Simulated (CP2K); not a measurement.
Tert-butanol has these distinct C atoms: C1 (bonded to C and 3 H) and C2 (bonded to 3 C and O).

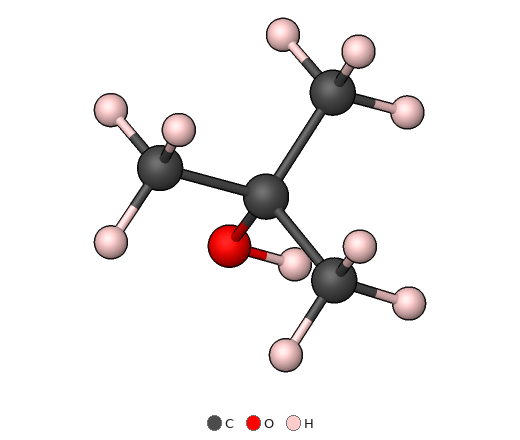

The molecule (carbon dark grey, oxygen red, hydrogen pink).

```xyz
15

C    -0.1690   -1.3807   -0.4320
C    -0.0987    0.0081    0.2143
C    -0.6002    1.0937   -0.7434
C     1.3208    0.3174    0.6866
O    -0.9039    0.0206    1.4293
H     0.4666   -1.4338   -1.3275
H     0.1671   -2.1473    0.2786
H    -1.1980   -1.6213   -0.7386
H    -0.5635    2.0746   -0.2513
H     0.0171    1.1362   -1.6520
H    -1.6381    0.8985   -1.0520
H     2.0163    0.3291   -0.1632
H     1.6584   -0.4387    1.4071
H     1.3502    1.2999    1.1758
H    -1.8251   -0.1563    1.1681
```

Their partial C K spectra (CP2K XAS_TDP, all-electron GAPW, PBEh(45%), aug-cc-pVDZ, TDA, GW2X-corrected core level, no relativity) are given in random order, each times the number of alike atoms.

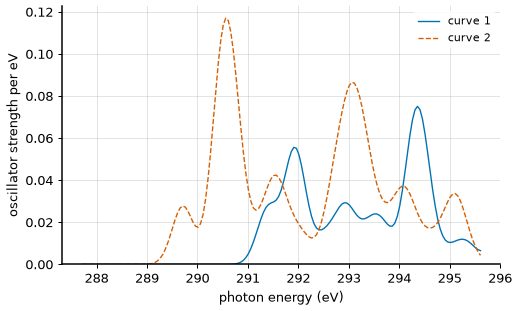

Gaussian full width 0.5 eV, oscillator strength per eV, alike atoms added, rows of zeros left out.

Which curve belongs to which atom?

Curve 1: C2 (bonded to 3 C and O), leading line at 291.39 eV (f = 0.014 an atom), ionisation energy 293.25 eV, term value 1.86 eV. Curve 2: C1 (bonded to C and 3 H), leading line at 289.71 eV (f = 0.007 an atom), ionisation energy 291.84 eV, term value 2.13 eV. The leading line of an atom is its first one with 35 % of the strongest within 2.5 eV of its lowest line over the strength cut. A line lies at the core ionisation energy, which rises as an atom loses charge to its neighbours or to a π system, less the term value, which is large for a low π* or σ* orbital with weight on that atom.

The run (CP2K, core-level spectrum, PBEh(45%), all-electron, C4H10O, 15 atoms, basis aug-cc-pVDZ) took 53 s on 2 threads of Intel Xeon Platinum 8375C at 2.90GHz (Ice Lake), shared host.

[Banner, clock and machine lines of the logs are left out without a mark of their own.]

[Logs are printed without paths, hosts, clocks, repeated set-up lines and the standing remarks that a program may print on its own settings, such as how far it seeks lower states.]

[Hosts, paths, dates, database ids (printed as entryN), source tags and the programs' standing remarks are cut or masked in the printed files.]
